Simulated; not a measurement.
# Run report: AlGaNH7O, molecular dynamics (part 1 of 3)

System: AlGaNH7O.
Method: RKS PBE/def2-SVP.

It belongs to a series of runs on one base structure; here: dynamics from the highest image of the converged band. Figures and captions count atoms from 1; the log counts them from 0 in places.

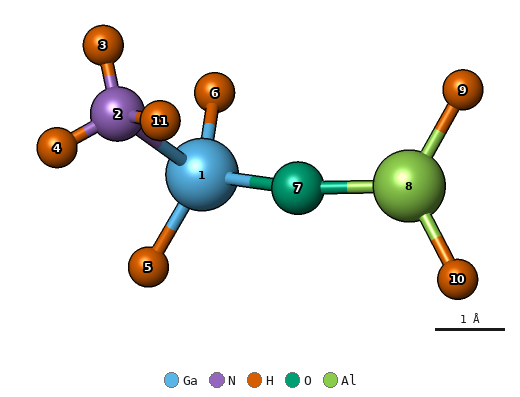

**Figure 1.** The structure as given in the input (ball-and-stick view, seen at a tilt; atoms are numbered from 1 in the order of the input). Sticks mark near contacts. Bond lengths as drawn: Al–H 1.60 to 1.61 Å, Al–O 1.70 Å, Ga–H 1.58 to 1.59 Å, Ga–N 2.16 Å, Ga–O 1.85 Å and H–N 1.03 Å.

**Summary**

```csv
quantity,value
outcome,finished
mean temperature over the second half,175 K
trajectory,"200 steps, 100 fs"
ensemble,nve
temperature in the input,300.0 K
time step,0.5 fs
potential energy (last step),−62600.4479 eV
mean-field energy (last step),−62600.4479 eV
largest force (length of the vector) (last step),0.767 eV/Å
hardware,"2 threads of Arm Neoverse V1, 24 GiB of memory available, shared host"
wall time,8 min (CPU time 16 min)
peak memory,0.15 GiB
```

**Notes**

So short a trajectory is not equilibrated.

**The input**
```yaml
crystal:
  periodic: [false, false, false]
  atoms:
    - { symbol: Ga, position_ang: [0.097199, 0.532095, 0.05179] }
    - { symbol: "N", position_ang: [-0.069304, -0.266377, 2.050878] }
    - { symbol: H, position_ang: [-0.690918, -1.080051, 2.148283] }
    - { symbol: H, position_ang: [0.820045, -0.482681, 2.51992] }
    - { symbol: H, position_ang: [1.664051, 0.725438, -0.085718] }
    - { symbol: H, position_ang: [-0.770194, -0.483184, -0.804853] }
    - { symbol: O, position_ang: [-0.802981, 2.062195, 0.561925] }
    - { symbol: Al, position_ang: [-1.910145, 3.345701, 0.403133] }
    - { symbol: H, position_ang: [-3.486923, 3.040723, 0.362647] }
    - { symbol: H, position_ang: [-1.37436, 4.856432, 0.38426] }
    - { symbol: H, position_ang: [-0.507273, 0.529407, 2.538935] }
basis:
  gaussian: { orbitals: def2-SVP }
hamiltonian:
  xc: pbe
md:
  timestep: 0.5
  n_steps: 200
  ensemble: nve
  temperature: 300.0
  initial_velocities: maxwell_boltzmann
  seed: 5689
```

Run as:
```bash
dft run input.yaml --threads 2 --pin off --max-ram 3072MiB --backend cpu --events-out ev --progress --plain --runs-dir out
```

**Log**
```
Engine: dft, aarch64-unknown-linux-gnu
Functional definition: PBE
  parameter kappa = 0.804
  parameter beta = 0.06672455060314922
  exchange = pbe_x(kappa = kappa, mu = beta*pi^2/3)
  correlation = pbe_c(beta = beta)
1269 factors; their error is unknown
mean field evaluation 1: about -62586.5255 eV, gradient 8.7e1 eV
mean field evaluation 2: about -62459.7680 eV, gradient 2.1e2 eV
mean field evaluation 4: about -62600.1287 eV, gradient 1.4e1 eV
mean field evaluation 8: about -62600.5665 eV, gradient 5.5e-2 eV
mean field evaluation 16: about -62600.5064 eV, gradient 6.7e-5 eV
mean field -62600.50640052 eV, -2300.5261780718 hartree, gradient 6.7e-5 eV, S^2 0.000000; 0 other end points of the search recorded, 0 dependent functions left out
the calculation of the forces begins
reference -62600.50645040 eV, -2300.5261799051 hartree; 33, 33 occupied and 80, 80 virtual orbitals, 1269 factors
md step     0: t =     0.00 fs  T =   300.0 K  F+E_penalty+E_count = -62600.50640052 eV  E_kin = 0.349002 eV  conserved = -62600.15739852 eV  (26 SCF iters)
these checks for a lower state are left out or cut short: starts, cluster_reference, orbital_swaps, neighbouring_geometries, increment
1269 factors; their error is unknown
mean field -62600.49450366 eV, -2300.5257408703 hartree, gradient 2.0e-5 eV, S^2 0.000000; 0 other end points of the search recorded, 0 dependent functions left out
the calculation of the forces begins
reference -62600.49455353 eV, -2300.5257427030 hartree; 33, 33 occupied and 80, 80 virtual orbitals, 1269 factors
md step     1: t =     0.50 fs  T =   290.0 K  F+E_penalty+E_count = -62600.49450366 eV  E_kin = 0.337349 eV  conserved = -62600.15715466 eV  (29 SCF iters)
[... from here on the SCF iterations and repeated set-up lines of each step are left out, up to the last step ...]
md step     2: t =     1.00 fs  T =   263.5 K  F+E_penalty+E_count = -62600.46292011 eV  E_kin = 0.306522 eV  conserved = -62600.15639810 eV  (29 SCF iters)
md step     3: t =     1.50 fs  T =   230.5 K  F+E_penalty+E_count = -62600.42361914 eV  E_kin = 0.268189 eV  conserved = -62600.15543011 eV  (28 SCF iters)
md step     4: t =     2.00 fs  T =   203.7 K  F+E_penalty+E_count = -62600.39166399 eV  E_kin = 0.236945 eV  conserved = -62600.15471897 eV  (30 SCF iters)
md step     5: t =     2.50 fs  T =   192.1 K  F+E_penalty+E_count = -62600.37805702 eV  E_kin = 0.223432 eV  conserved = -62600.15462475 eV  (29 SCF iters)
md step     6: t =     3.00 fs  T =   197.0 K  F+E_penalty+E_count = -62600.38433536 eV  E_kin = 0.229198 eV  conserved = -62600.15513733 eV  (29 SCF iters)
md step     7: t =     3.50 fs  T =   212.1 K  F+E_penalty+E_count = -62600.40267805 eV  E_kin = 0.246771 eV  conserved = -62600.15590675 eV  (29 SCF iters)
md step     8: t =     4.00 fs  T =   227.4 K  F+E_penalty+E_count = -62600.42104683 eV  E_kin = 0.264504 eV  conserved = -62600.15654303 eV  (29 SCF iters)
md step     9: t =     4.50 fs  T =   234.1 K  F+E_penalty+E_count = -62600.42919624 eV  E_kin = 0.272363 eV  conserved = -62600.15683359 eV  (29 SCF iters)
md step    10: t =     5.00 fs  T =   228.2 K  F+E_penalty+E_count = -62600.42221933 eV  E_kin = 0.265472 eV  conserved = -62600.15674688 eV  (29 SCF iters)
md step    11: t =     5.50 fs  T =   210.6 K  F+E_penalty+E_count = -62600.40130272 eV  E_kin = 0.244962 eV  conserved = -62600.15634110 eV  (29 SCF iters)
md step    12: t =     6.00 fs  T =   186.6 K  F+E_penalty+E_count = -62600.37286149 eV  E_kin = 0.217134 eV  conserved = -62600.15572751 eV  (29 SCF iters)
md step    13: t =     6.50 fs  T =   164.6 K  F+E_penalty+E_count = -62600.34662628 eV  E_kin = 0.191527 eV  conserved = -62600.15509886 eV  (29 SCF iters)
md step    14: t =     7.00 fs  T =   152.8 K  F+E_penalty+E_count = -62600.33244785 eV  E_kin = 0.177727 eV  conserved = -62600.15472082 eV  (29 SCF iters)
md step    15: t =     7.50 fs  T =   155.9 K  F+E_penalty+E_count = -62600.33613577 eV  E_kin = 0.181323 eV  conserved = -62600.15481246 eV  (30 SCF iters)
md step    16: t =     8.00 fs  T =   172.6 K  F+E_penalty+E_count = -62600.35616561 eV  E_kin = 0.200775 eV  conserved = -62600.15539036 eV  (30 SCF iters)
md step    17: t =     8.50 fs  T =   195.4 K  F+E_penalty+E_count = -62600.38352700 eV  E_kin = 0.227303 eV  conserved = -62600.15622380 eV  (27 SCF iters)
md step    18: t =     9.00 fs  T =   213.4 K  F+E_penalty+E_count = -62600.40527289 eV  E_kin = 0.248311 eV  conserved = -62600.15696184 eV  (30 SCF iters)
md step    19: t =     9.50 fs  T =   217.2 K  F+E_penalty+E_count = -62600.40997319 eV  E_kin = 0.252680 eV  conserved = -62600.15729326 eV  (28 SCF iters)
md step    20: t =    10.00 fs  T =   202.5 K  F+E_penalty+E_count = -62600.39261047 eV  E_kin = 0.235557 eV  conserved = -62600.15705304 eV  (30 SCF iters)
md step    21: t =    10.50 fs  T =   172.6 K  F+E_penalty+E_count = -62600.35713916 eV  E_kin = 0.200849 eV  conserved = -62600.15628985 eV  (30 SCF iters)
md step    22: t =    11.00 fs  T =   137.7 K  F+E_penalty+E_count = -62600.31554450 eV  E_kin = 0.160226 eV  conserved = -62600.15531827 eV  (29 SCF iters)
md step    23: t =    11.50 fs  T =   110.2 K  F+E_penalty+E_count = -62600.28286503 eV  E_kin = 0.128245 eV  conserved = -62600.15462033 eV  (30 SCF iters)
md step    24: t =    12.00 fs  T =    99.1 K  F+E_penalty+E_count = -62600.26985091 eV  E_kin = 0.115297 eV  conserved = -62600.15455423 eV  (30 SCF iters)
md step    25: t =    12.50 fs  T =   105.3 K  F+E_penalty+E_count = -62600.27760650 eV  E_kin = 0.122520 eV  conserved = -62600.15508644 eV  (30 SCF iters)
md step    26: t =    13.00 fs  T =   122.2 K  F+E_penalty+E_count = -62600.29801046 eV  E_kin = 0.142160 eV  conserved = -62600.15585051 eV  (30 SCF iters)
md step    27: t =    13.50 fs  T =   139.8 K  F+E_penalty+E_count = -62600.31910346 eV  E_kin = 0.162645 eV  conserved = -62600.15645891 eV  (30 SCF iters)
md step    28: t =    14.00 fs  T =   149.8 K  F+E_penalty+E_count = -62600.33103936 eV  E_kin = 0.174318 eV  conserved = -62600.15672150 eV  (30 SCF iters)
md step    29: t =    14.50 fs  T =   148.4 K  F+E_penalty+E_count = -62600.32929394 eV  E_kin = 0.172662 eV  conserved = -62600.15663175 eV  (30 SCF iters)
md step    30: t =    15.00 fs  T =   136.5 K  F+E_penalty+E_count = -62600.31504809 eV  E_kin = 0.158788 eV  conserved = -62600.15626027 eV  (30 SCF iters)
md step    31: t =    15.50 fs  T =   119.0 K  F+E_penalty+E_count = -62600.29414794 eV  E_kin = 0.138440 eV  conserved = -62600.15570812 eV  (30 SCF iters)
md step    32: t =    16.00 fs  T =   103.4 K  F+E_penalty+E_count = -62600.27536649 eV  E_kin = 0.120232 eV  conserved = -62600.15513459 eV  (30 SCF iters)
md step    33: t =    16.50 fs  T =    97.1 K  F+E_penalty+E_count = -62600.26771591 eV  E_kin = 0.112945 eV  conserved = -62600.15477047 eV  (30 SCF iters)
md step    34: t =    17.00 fs  T =   104.9 K  F+E_penalty+E_count = -62600.27681033 eV  E_kin = 0.121982 eV  conserved = -62600.15482791 eV  (30 SCF iters)
md step    35: t =    17.50 fs  T =   125.8 K  F+E_penalty+E_count = -62600.30166494 eV  E_kin = 0.146308 eV  conserved = -62600.15535656 eV  (30 SCF iters)
md step    36: t =    18.00 fs  T =   152.9 K  F+E_penalty+E_count = -62600.33406681 eV  E_kin = 0.177899 eV  conserved = -62600.15616827 eV  (29 SCF iters)
md step    37: t =    18.50 fs  T =   175.9 K  F+E_penalty+E_count = -62600.36150863 eV  E_kin = 0.204584 eV  conserved = -62600.15692444 eV  (30 SCF iters)
md step    38: t =    19.00 fs  T =   184.9 K  F+E_penalty+E_count = -62600.37244122 eV  E_kin = 0.215150 eV  conserved = -62600.15729147 eV  (30 SCF iters)
md step    39: t =    19.50 fs  T =   175.7 K  F+E_penalty+E_count = -62600.36147496 eV  E_kin = 0.204405 eV  conserved = -62600.15707002 eV  (30 SCF iters)
md step    40: t =    20.00 fs  T =   151.4 K  F+E_penalty+E_count = -62600.33241201 eV  E_kin = 0.176116 eV  conserved = -62600.15629553 eV  (30 SCF iters)
md step    41: t =    20.50 fs  T =   122.3 K  F+E_penalty+E_count = -62600.29751349 eV  E_kin = 0.142219 eV  conserved = -62600.15529455 eV  (30 SCF iters)
md step    42: t =    21.00 fs  T =   101.2 K  F+E_penalty+E_count = -62600.27232272 eV  E_kin = 0.117744 eV  conserved = -62600.15457888 eV  (30 SCF iters)
md step    43: t =    21.50 fs  T =    97.4 K  F+E_penalty+E_count = -62600.26788879 eV  E_kin = 0.113364 eV  conserved = -62600.15452485 eV  (30 SCF iters)
md step    44: t =    22.00 fs  T =   111.8 K  F+E_penalty+E_count = -62600.28515345 eV  E_kin = 0.130068 eV  conserved = -62600.15508589 eV  (30 SCF iters)
md step    45: t =    22.50 fs  T =   137.2 K  F+E_penalty+E_count = -62600.31552421 eV  E_kin = 0.159649 eV  conserved = -62600.15587507 eV  (30 SCF iters)
md step    46: t =    23.00 fs  T =   163.4 K  F+E_penalty+E_count = -62600.34657836 eV  E_kin = 0.190082 eV  conserved = -62600.15649628 eV  (30 SCF iters)
md step    47: t =    23.50 fs  T =   181.7 K  F+E_penalty+E_count = -62600.36816340 eV  E_kin = 0.211396 eV  conserved = -62600.15676790 eV  (30 SCF iters)
md step    48: t =    24.00 fs  T =   188.1 K  F+E_penalty+E_count = -62600.37550164 eV  E_kin = 0.218805 eV  conserved = -62600.15669662 eV  (29 SCF iters)
md step    49: t =    24.50 fs  T =   183.1 K  F+E_penalty+E_count = -62600.36939225 eV  E_kin = 0.213035 eV  conserved = -62600.15635729 eV  (30 SCF iters)
md step    50: t =    25.00 fs  T =   171.3 K  F+E_penalty+E_count = -62600.35511882 eV  E_kin = 0.199279 eV  conserved = -62600.15583993 eV  (30 SCF iters)
md step    51: t =    25.50 fs  T =   159.5 K  F+E_penalty+E_count = -62600.34088454 eV  E_kin = 0.185603 eV  conserved = -62600.15528159 eV  (30 SCF iters)
md step    52: t =    26.00 fs  T =   155.2 K  F+E_penalty+E_count = -62600.33546098 eV  E_kin = 0.180570 eV  conserved = -62600.15489128 eV  (29 SCF iters)
md step    53: t =    26.50 fs  T =   163.3 K  F+E_penalty+E_count = -62600.34484019 eV  E_kin = 0.189953 eV  conserved = -62600.15488720 eV  (30 SCF iters)
md step    54: t =    27.00 fs  T =   183.6 K  F+E_penalty+E_count = -62600.36897468 eV  E_kin = 0.213631 eV  conserved = -62600.15534392 eV  (30 SCF iters)
md step    55: t =    27.50 fs  T =   210.3 K  F+E_penalty+E_count = -62600.40074183 eV  E_kin = 0.244633 eV  conserved = -62600.15610849 eV  (30 SCF iters)
md step    56: t =    28.00 fs  T =   233.4 K  F+E_penalty+E_count = -62600.42836489 eV  E_kin = 0.271505 eV  conserved = -62600.15686001 eV  (28 SCF iters)
md step    57: t =    28.50 fs  T =   243.4 K  F+E_penalty+E_count = -62600.44040787 eV  E_kin = 0.283154 eV  conserved = -62600.15725433 eV  (29 SCF iters)
md step    58: t =    29.00 fs  T =   235.6 K  F+E_penalty+E_count = -62600.43109764 eV  E_kin = 0.274028 eV  conserved = -62600.15706962 eV  (30 SCF iters)
md step    59: t =    29.50 fs  T =   212.6 K  F+E_penalty+E_count = -62600.40370084 eV  E_kin = 0.247383 eV  conserved = -62600.15631745 eV  (29 SCF iters)
md step    60: t =    30.00 fs  T =   184.7 K  F+E_penalty+E_count = -62600.37014495 eV  E_kin = 0.214829 eV  conserved = -62600.15531605 eV  (29 SCF iters)
md step    61: t =    30.50 fs  T =   164.5 K  F+E_penalty+E_count = -62600.34595786 eV  E_kin = 0.191365 eV  conserved = -62600.15459293 eV  (30 SCF iters)
md step    62: t =    31.00 fs  T =   161.4 K  F+E_penalty+E_count = -62600.34226480 eV  E_kin = 0.187717 eV  conserved = -62600.15454828 eV  (30 SCF iters)
md step    63: t =    31.50 fs  T =   175.9 K  F+E_penalty+E_count = -62600.35983006 eV  E_kin = 0.204687 eV  conserved = -62600.15514328 eV  (30 SCF iters)
md step    64: t =    32.00 fs  T =   200.8 K  F+E_penalty+E_count = -62600.38954546 eV  E_kin = 0.233576 eV  conserved = -62600.15596935 eV  (29 SCF iters)
md step    65: t =    32.50 fs  T =   225.1 K  F+E_penalty+E_count = -62600.41843024 eV  E_kin = 0.261824 eV  conserved = -62600.15660589 eV  (29 SCF iters)
md step    66: t =    33.00 fs  T =   240.0 K  F+E_penalty+E_count = -62600.43608413 eV  E_kin = 0.279219 eV  conserved = -62600.15686476 eV  (30 SCF iters)
md step    67: t =    33.50 fs  T =   241.7 K  F+E_penalty+E_count = -62600.43789864 eV  E_kin = 0.281134 eV  conserved = -62600.15676444 eV  (29 SCF iters)
md step    68: t =    34.00 fs  T =   231.0 K  F+E_penalty+E_count = -62600.42509718 eV  E_kin = 0.268700 eV  conserved = -62600.15639720 eV  (29 SCF iters)
md step    69: t =    34.50 fs  T =   212.8 K  F+E_penalty+E_count = -62600.40337901 eV  E_kin = 0.247512 eV  conserved = -62600.15586669 eV  (29 SCF iters)
md step    70: t =    35.00 fs  T =   194.1 K  F+E_penalty+E_count = -62600.38115151 eV  E_kin = 0.225841 eV  conserved = -62600.15531045 eV  (29 SCF iters)
md step    71: t =    35.50 fs  T =   182.4 K  F+E_penalty+E_count = -62600.36715792 eV  E_kin = 0.212227 eV  conserved = -62600.15493106 eV  (29 SCF iters)
md step    72: t =    36.00 fs  T =   182.5 K  F+E_penalty+E_count = -62600.36726942 eV  E_kin = 0.212341 eV  conserved = -62600.15492803 eV  (29 SCF iters)
md step    73: t =    36.50 fs  T =   194.3 K  F+E_penalty+E_count = -62600.38145349 eV  E_kin = 0.226083 eV  conserved = -62600.15537068 eV  (29 SCF iters)
md step    74: t =    37.00 fs  T =   212.1 K  F+E_penalty+E_count = -62600.40282437 eV  E_kin = 0.246711 eV  conserved = -62600.15611324 eV  (29 SCF iters)
md step    75: t =    37.50 fs  T =   226.2 K  F+E_penalty+E_count = -62600.41996484 eV  E_kin = 0.263120 eV  conserved = -62600.15684530 eV  (30 SCF iters)
md step    76: t =    38.00 fs  T =   227.4 K  F+E_penalty+E_count = -62600.42177156 eV  E_kin = 0.264546 eV  conserved = -62600.15722549 eV  (28 SCF iters)
md step    77: t =    38.50 fs  T =   211.2 K  F+E_penalty+E_count = -62600.40276334 eV  E_kin = 0.245744 eV  conserved = -62600.15701937 eV  (29 SCF iters)
md step    78: t =    39.00 fs  T =   180.8 K  F+E_penalty+E_count = -62600.36661785 eV  E_kin = 0.210387 eV  conserved = -62600.15623130 eV  (30 SCF iters)
md step    79: t =    39.50 fs  T =   146.7 K  F+E_penalty+E_count = -62600.32587862 eV  E_kin = 0.170687 eV  conserved = -62600.15519195 eV  (30 SCF iters)
md step    80: t =    40.00 fs  T =   122.2 K  F+E_penalty+E_count = -62600.29666315 eV  E_kin = 0.142199 eV  conserved = -62600.15446436 eV  (30 SCF iters)
md step    81: t =    40.50 fs  T =   116.6 K  F+E_penalty+E_count = -62600.29015172 eV  E_kin = 0.135683 eV  conserved = -62600.15446859 eV  (30 SCF iters)
md step    82: t =    41.00 fs  T =   130.0 K  F+E_penalty+E_count = -62600.30635188 eV  E_kin = 0.151208 eV  conserved = -62600.15514389 eV  (29 SCF iters)
md step    83: t =    41.50 fs  T =   153.8 K  F+E_penalty+E_count = -62600.33491346 eV  E_kin = 0.178878 eV  conserved = -62600.15603547 eV  (30 SCF iters)
md step    84: t =    42.00 fs  T =   176.3 K  F+E_penalty+E_count = -62600.36180352 eV  E_kin = 0.205109 eV  conserved = -62600.15669433 eV  (30 SCF iters)
md step    85: t =    42.50 fs  T =   188.5 K  F+E_penalty+E_count = -62600.37620709 eV  E_kin = 0.219273 eV  conserved = -62600.15693425 eV  (30 SCF iters)
md step    86: t =    43.00 fs  T =   186.5 K  F+E_penalty+E_count = -62600.37374371 eV  E_kin = 0.216952 eV  conserved = -62600.15679140 eV  (29 SCF iters)
md step    87: t =    43.50 fs  T =   171.8 K  F+E_penalty+E_count = -62600.35624953 eV  E_kin = 0.199873 eV  conserved = -62600.15637660 eV  (30 SCF iters)
md step    88: t =    44.00 fs  T =   149.8 K  F+E_penalty+E_count = -62600.33012535 eV  E_kin = 0.174315 eV  conserved = -62600.15581047 eV  (30 SCF iters)
md step    89: t =    44.50 fs  T =   128.2 K  F+E_penalty+E_count = -62600.30432399 eV  E_kin = 0.149085 eV  conserved = -62600.15523928 eV  (29 SCF iters)
md step    90: t =    45.00 fs  T =   114.3 K  F+E_penalty+E_count = -62600.28784172 eV  E_kin = 0.132981 eV  conserved = -62600.15486097 eV  (30 SCF iters)
md step    91: t =    45.50 fs  T =   113.2 K  F+E_penalty+E_count = -62600.28654911 eV  E_kin = 0.131687 eV  conserved = -62600.15486247 eV  (30 SCF iters)
md step    92: t =    46.00 fs  T =   124.7 K  F+E_penalty+E_count = -62600.30035838 eV  E_kin = 0.145060 eV  conserved = -62600.15529844 eV  (30 SCF iters)
md step    93: t =    46.50 fs  T =   143.1 K  F+E_penalty+E_count = -62600.32249875 eV  E_kin = 0.166481 eV  conserved = -62600.15601771 eV  (30 SCF iters)
md step    94: t =    47.00 fs  T =   159.2 K  F+E_penalty+E_count = -62600.34189123 eV  E_kin = 0.185167 eV  conserved = -62600.15672379 eV  (29 SCF iters)
md step    95: t =    47.50 fs  T =   163.9 K  F+E_penalty+E_count = -62600.34779948 eV  E_kin = 0.190705 eV  conserved = -62600.15709448 eV  (28 SCF iters)
md step    96: t =    48.00 fs  T =   153.0 K  F+E_penalty+E_count = -62600.33486206 eV  E_kin = 0.177957 eV  conserved = -62600.15690478 eV  (30 SCF iters)
md step    97: t =    48.50 fs  T =   129.2 K  F+E_penalty+E_count = -62600.30648187 eV  E_kin = 0.150330 eV  conserved = -62600.15615197 eV  (30 SCF iters)
md step    98: t =    49.00 fs  T =   102.7 K  F+E_penalty+E_count = -62600.27462385 eV  E_kin = 0.119472 eV  conserved = -62600.15515216 eV  (30 SCF iters)
md step    99: t =    49.50 fs  T =    86.2 K  F+E_penalty+E_count = -62600.25476705 eV  E_kin = 0.100313 eV  conserved = -62600.15445362 eV  (30 SCF iters)
md step   100: t =    50.00 fs  T =    88.6 K  F+E_penalty+E_count = -62600.25760747 eV  E_kin = 0.103130 eV  conserved = -62600.15447751 eV  (30 SCF iters)
md step   101: t =    50.50 fs  T =   109.7 K  F+E_penalty+E_count = -62600.28282738 eV  E_kin = 0.127655 eV  conserved = -62600.15517247 eV  (30 SCF iters)
md step   102: t =    51.00 fs  T =   140.7 K  F+E_penalty+E_count = -62600.31978742 eV  E_kin = 0.163701 eV  conserved = -62600.15608652 eV  (30 SCF iters)
```
